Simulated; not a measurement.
## (GaP)1(MgS)3 [001] superlattice, started as zinc blende: from the cell to its phonons

How does (GaP)1(MgS)3 [001] superlattice, started as zinc blende vibrate, and is this structure a minimum?

Calculated with an electronic-structure code; DFT PBEsol, scalar-relativistic, plane waves, PAW.

The structure was built from a prototype and need not be the compound's stable phase.

## 1. The structure

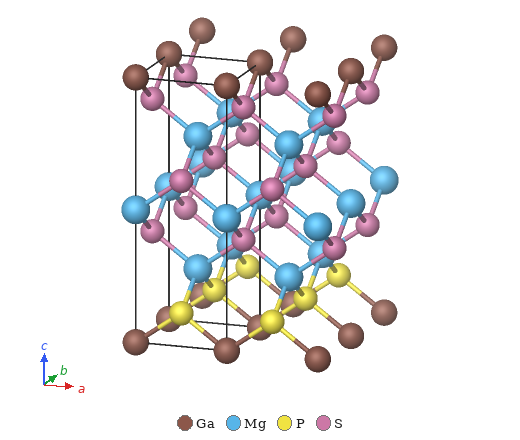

The cell as given, slightly off an axis (gallium brown, magnesium blue, phosphorus yellow, sulfur pink). 2×2×1 cells are drawn. Some periodic images of atoms are drawn too.

Coordinates:

```cif
data_structure
_symmetry_space_group_name_H-M 'Pmm2'
_symmetry_Int_Tables_number 25
_cell_length_a 3.9439
_cell_length_b 3.9439
_cell_length_c 11.1550
_cell_angle_alpha 90.000
_cell_angle_beta 90.000
_cell_angle_gamma 90.000
_cell_volume 173.51
loop_
_atom_site_label
_atom_site_type_symbol
_atom_site_symmetry_multiplicity
_atom_site_Wyckoff_symbol
_atom_site_fract_x
_atom_site_fract_y
_atom_site_fract_z
_atom_site_occupancy
Ga1 Ga 1 a 0.00000 0.00000 0.00000 1
Mg1 Mg 1 d 0.50000 0.50000 0.25000 1
Mg2 Mg 1 a 0.00000 0.00000 0.50000 1
Mg3 Mg 1 d 0.50000 0.50000 0.75000 1
P1 P 1 c 0.50000 0.00000 0.12500 1
S1 S 1 b 0.00000 0.50000 0.37500 1
S2 S 1 c 0.50000 0.00000 0.62500 1
S3 S 1 b 0.00000 0.50000 0.87500 1
```

## 2. Rough relaxation

A rough relaxation comes first, because large forces or stress need no tight tolerances yet.

File input.yaml:

```yaml
crystal:
  lattice:
    - [2.78875, 2.78875, 0.0]
    - [-2.78875, 2.78875, 0.0]
    - [0.0, 0.0, 11.155]
  atoms:
    - { symbol: Ga, position: [0.0, 0.0, 0.0] }
    - { symbol: Mg, position: [0.5, 0.5, 0.25] }
    - { symbol: Mg, position: [0.0, 0.0, 0.5] }
    - { symbol: Mg, position: [0.5, 0.5, 0.75] }
    - { symbol: P, position: [0.5, 0.0, 0.125] }
    - { symbol: S, position: [1.0, 0.5, 0.375] }
    - { symbol: S, position: [0.5, 0.0, 0.625] }
    - { symbol: S, position: [1.0, 0.5, 0.875] }
kpoints:
  mp_grid: { grid: [6, 6, 2] }
hamiltonian:
  xc: pbesol
scf:
  occupations: { method: gaussian, width: 0.1 }
output:
  forces: true
  stress: true
  eigenvalues: true
relax:
  adjacent_minimum: "off"
  f_tol: 0.05
  max_steps: 80
  cell: { stress_tol: 0.5 }
```

Command:

```console
dft run input.yaml --threads 4 --pin off --max-ram 14336MiB --backend cpu --events-out ev --progress --plain --runs-dir out
```

Numbers of over 12 decimals in the logs are rounded to 6 here.

Output:

```text
The last accepted step is kept in <dir> (removed where the run ends without a failure and the disk answers)
Engine: dft, aarch64-unknown-linux-gnu
Pseudopotentials: kind: paw
Pseudopotential: Ga, paw, valence charge 13, recommended cutoff 420 eV (normal), Ga.paw
Pseudopotential: Mg, paw, valence charge 10, recommended cutoff 420 eV (normal), Mg.paw
[...]
- [-2.825006, 2.825006, 0]
    - [0, 0.0, 11.279980]
  atoms:
    - { symbol: Ga, position: [0, 0, 0.00595662] }
    - { symbol: Mg, position: [0.500000, 0.5, 0.245870] }
    - { symbol: Mg, position: [0, 0, 0.498864] }
    - { symbol: Mg, position: [0.500000, 0.5, 0.751143] }
    - { symbol: P, position: [0.500000, 0, 0.112518] }
    - { symbol: S, position: [1.000000, 0.500000, 0.376543] }
    - { symbol: S, position: [0.500000, 0, 0.628922] }
    - { symbol: S, position: [1.000000, 0.500000, 0.880183] }
[key lines of the parts left out:]
SCF converged after 4 iterations
Free energy (F): -12882.462626 eV
Fermi energy:    5.749013 eV
P = ⅓ Tr σ = 0.0253 GPa (0.253 kbar)
```

Run time: 26 s. Hardware: 4 threads of Arm Neoverse V1, shared host; peak memory 0.57 GiB; 99 s of CPU time.

The steps of the relaxation:

```csv
step,energy less that of the first step (eV),largest force component (eV/Å),pressure (GPa),volume (Å³)
1,0.0000,1.8924,1.33,173.51
2,-0.2046,0.1862,0.49,176.04
3,-0.2191,0.0317,0.02,177.43
4*,-0.2194,0.0317,0.03,177.43
```

Relaxation steps marked * repeat the geometry before them on a plane-wave basis chosen anew for their cell, so energy and pressure can jump there.

The run keeps the 4 symmetry operations that it works with, so distortions that break them were not tested.

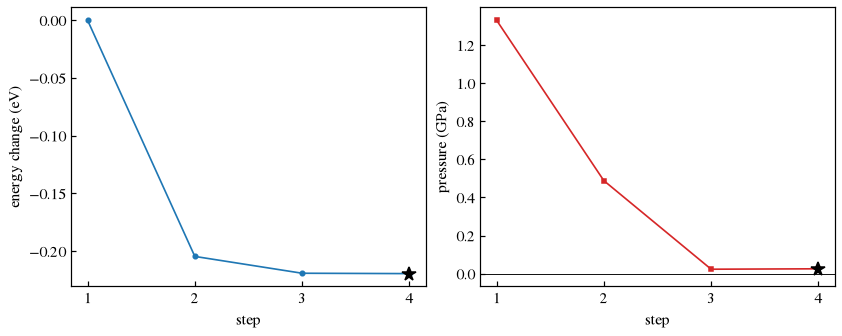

Energy and pressure along the relaxation. Stars mark steps on a basis chosen anew.

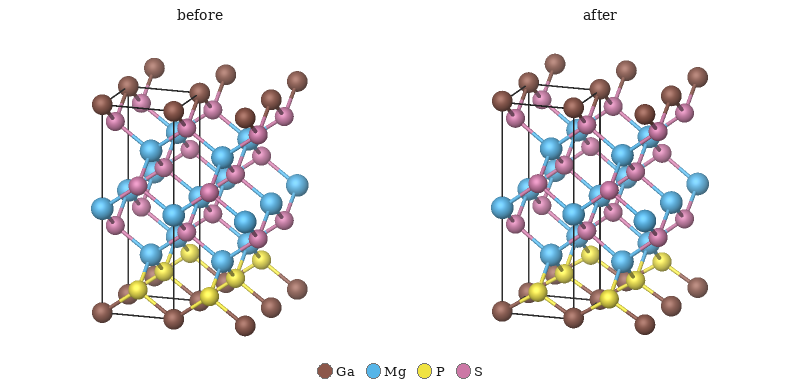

The structure before and after the relaxation, drawn at the same scale.

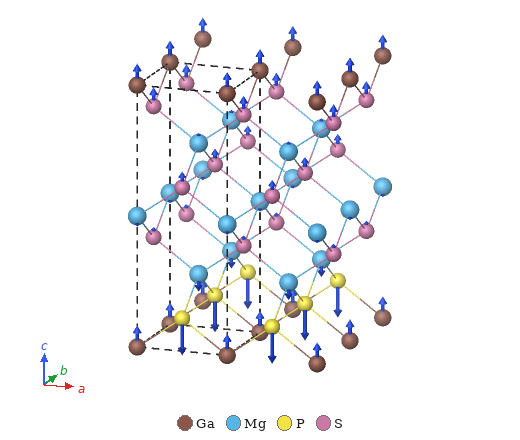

Displacements in the relaxation, exaggerated, measured against the changing cell; the longest in the cell stands for 0.14 Å. 2×2×1 cells are drawn. Some periodic images of atoms are drawn too.

| conventional cell, symmetrised | before | after | change |
| --- | --- | --- | --- |
| a (Å) | 3.944 | 3.937 | -0.2 % |
| b (Å) | 3.944 | 3.995 | +1.3 % |
| c (Å) | 11.155 | 11.280 | +1.1 % |
| volume (Å³/atom) | 21.69 | 22.18 | +2.3 % |

The atoms that moved most (Å, as changes of fractional coordinates times the final cell):

| atom | dx | dy | dz | length |
| --- | --- | --- | --- | --- |
| P5 | 0.000 | 0.000 | -0.141 | 0.141 |
| Ga1 | 0.000 | 0.000 | 0.067 | 0.067 |
| S8 | 0.000 | 0.000 | 0.058 | 0.058 |
| Mg2 | 0.000 | 0.000 | -0.047 | 0.047 |
| S7 | 0.000 | 0.000 | 0.044 | 0.044 |
| S6 | 0.000 | 0.000 | 0.017 | 0.017 |
| Mg4 | 0.000 | 0.000 | 0.013 | 0.013 |
| Mg3 | 0.000 | 0.000 | -0.013 | 0.013 |

This step gave:

```yaml
pressure: 0.02530 GPa
gap_on_the_k_mesh: 1.030 eV
volume_per_atom: 22.18 Å³
direct_gap_on_mesh: 1.030 eV
```

In this step the volume went from 21.69 to 22.18 Å³/atom.

## 3. Bringing the structure to rest

Harmonic phonons are second derivatives at a point where the forces vanish, and they are wanted at zero stress, so atoms and cell are relaxed first.

File input.yaml:

```yaml
crystal:
  lattice:
    - [2.7840466895, 2.7840466895, 0.0]
    - [-2.8250060121, 2.8250060121, 0.0]
    - [0.0, 0.0, 11.2799795929]
  atoms:
    - { symbol: Ga, position: [0.0, 0.0, 0.0059566226] }
    - { symbol: Mg, position: [0.5, 0.5, 0.2458697411] }
    - { symbol: Mg, position: [0.0, 0.0, 0.4988641828] }
    - { symbol: Mg, position: [0.5, 0.5, 0.7511431646] }
    - { symbol: P, position: [0.5, 0.0, 0.1125184381] }
    - { symbol: S, position: [1.0, 0.5, 0.3765431262] }
    - { symbol: S, position: [0.5, 0.0, 0.6289221245] }
    - { symbol: S, position: [1.0, 0.5, 0.8801826001] }
kpoints:
  mp_grid: { grid: [6, 6, 2] }
hamiltonian:
  xc: pbesol
scf:
  occupations: { method: gaussian, width: 0.02 }
output:
  forces: true
  stress: true
  eigenvalues: true
relax:
  adjacent_minimum: "off"
  f_tol: 0.005
  max_steps: 80
  cell: { stress_tol: 0.05 }
```

Output:

```text
[...]
Crystal: 8 atoms, lattice volume = 177.433 Å³
Basis set: ecut = 420 eV, 3453 PW (Γ), exchange–correlation on 54×54×160 points (8 copies of the dense FFT grid, shifted against one another)
Bands: 41, of which v1, the nominal top of the filled ones, is band 33 counted from 1 (32 counted from 0)
Symmetry: 4 space group operations
[...]
k-points: 32 of 72
[...]
- [-2.817101, 2.817101, 0]
    - [0.0, 0, 11.356264]
  atoms:
    - { symbol: Ga, position: [0, 0, 0.00612204] }
    - { symbol: Mg, position: [0.5, 0.500000, 0.245540] }
    - { symbol: Mg, position: [0, 0, 0.498773] }
    - { symbol: Mg, position: [0.5, 0.500000, 0.751278] }
    - { symbol: P, position: [0.5, 0, 0.112705] }
    - { symbol: S, position: [1.0, 0.500000, 0.376259] }
    - { symbol: S, position: [0.5, 0, 0.628879] }
    - { symbol: S, position: [1.0, 0.500000, 0.880443] }
[key lines of the parts left out:]
SCF converged after 5 iterations
Free energy (F): -12882.463809 eV
Fermi energy:    5.763112 eV
P = ⅓ Tr σ = -0.0017 GPa (-0.017 kbar)
```

Wall time 30 s (4 threads); peak memory 0.58 GiB; 1.9 min of CPU time.

Step by step:

| step | energy less that of the first step (eV) | largest force component (eV/Å) | pressure (GPa) | volume (Å³) |
| --- | --- | --- | --- | --- |
| 1 | 0.0000 | 0.0318 | 0.03 | 177.43 |
| 2 | -0.0010 | 0.0123 | 0.01 | 177.47 |
| 3 | -0.0012 | 0.0092 | -0.01 | 177.52 |
| 4 | -0.0012 | 0.0011 | 0.00 | 177.51 |
| 5* | -0.0012 | 0.0011 | 0.00 | 177.51 |

Relaxation steps marked * repeat the geometry before them on a plane-wave basis chosen anew for their cell, so energy and pressure can jump there.

Forces are held to the 4 operations that the run works with; a distortion that breaks them can't arise in this run.

```
conventional cell, symmetrised  before   after  change
                         a (Å)   3.937   3.923  -0.4 %
                         b (Å)   3.995   3.984  -0.3 %
                         c (Å)  11.280  11.356  +0.7 %
              volume (Å³/atom)   22.18   22.19  +0.0 %
```

Numbers from this step:

```
pressure           : -0.001680 GPa
gap on the k-mesh  : 1.018 eV
volume per atom    : 22.19 Å³
direct gap on mesh : 1.018 eV
```

In this step the volume went from 22.18 to 22.19 Å³/atom.

## 4. Tight relaxation

Phonons need a cell at rest on their own settings, so the relaxation is repeated with tight tolerances on forces and stress, using the mesh and the filling of the phonon run that follows.

File input.yaml:

```yaml
crystal:
  lattice:
    - [2.7742519805, 2.7742519805, 0.0]
    - [-2.8171006804, 2.8171006804, 0.0]
    - [0.0, 0.0, 11.3562643112]
  atoms:
    - { symbol: Ga, position: [0.0, 0.0, 0.0061220446] }
    - { symbol: Mg, position: [0.5, 0.5, 0.2455400632] }
    - { symbol: Mg, position: [0.0, 0.0, 0.4987727184] }
    - { symbol: Mg, position: [0.5, 0.5, 0.7512780359] }
    - { symbol: P, position: [0.5, 0.0, 0.1127054577] }
    - { symbol: S, position: [1.0, 0.5, 0.3762592928] }
    - { symbol: S, position: [0.5, 0.0, 0.6288792323] }
    - { symbol: S, position: [1.0, 0.5, 0.8804431551] }
kpoints:
  mp_grid: { grid: [8, 8, 2] }
hamiltonian:
  xc: pbesol
scf:
  occupations: { method: fixed }
output:
  forces: true
  stress: true
  eigenvalues: true
relax:
  adjacent_minimum: "off"
  f_tol: 0.001
  max_steps: 60
  cell: { stress_tol: 0.01 }
```

Output:

```text
[...]
Crystal: 8 atoms, lattice volume = 177.506 Å³
Basis set: ecut = 420 eV, 3473 PW (Γ), exchange–correlation on 54×54×160 points (8 copies of the dense FFT grid, shifted against one another)
Bands: 41, of which v1, the nominal top of the filled ones, is band 33 counted from 1 (32 counted from 0)
Symmetry: 4 space group operations
[...]
k-points: 50 of 128
[...]
- [0, 0, 11.362460]
  atoms:
    - { symbol: Ga, position: [0, 0, 0.00609813] }
    - { symbol: Mg, position: [0.500000, 0.500000, 0.245571] }
    - { symbol: Mg, position: [0, 0, 0.498796] }
    - { symbol: Mg, position: [0.500000, 0.500000, 0.751276] }
    - { symbol: P, position: [0.500000, 0, 0.112684] }
    - { symbol: S, position: [1.000000, 0.500000, 0.376271] }
    - { symbol: S, position: [0.500000, 0, 0.628878] }
    - { symbol: S, position: [1.000000, 0.500000, 0.880426] }
[key lines of the parts left out:]
SCF converged after 6 iterations
Free energy (F): -12882.468689 eV
Fermi energy:    5.257931 eV
P = ⅓ Tr σ = -0.0001 GPa (-0.001 kbar)
```

Wall time 41 s (4 threads); peak memory 0.66 GiB; 2.7 min of CPU time.

Little changed from the start: no atom moved by 0.005 Å and no cell edge by 0.1 %.

This step gave:

```
pressure           : -1.17e-4 GPa
gap on the k-mesh  : 1.017 eV
direct gap on mesh : 1.017 eV
```

The largest force component left is 0.51 meV/Å and the pressure is 0.000 GPa, within the tolerances set. The cell now holds 22.19 Å³/atom.

(Continued in part 2 of 3.)

[Logs are printed without paths, hosts, clocks, repeated set-up lines and the standing remarks that a program may print on its own settings, such as how far it seeks lower states.]

[Hosts, paths, dates, database ids (printed as entryN), source tags and the programs' standing remarks are cut or masked in the printed files.]
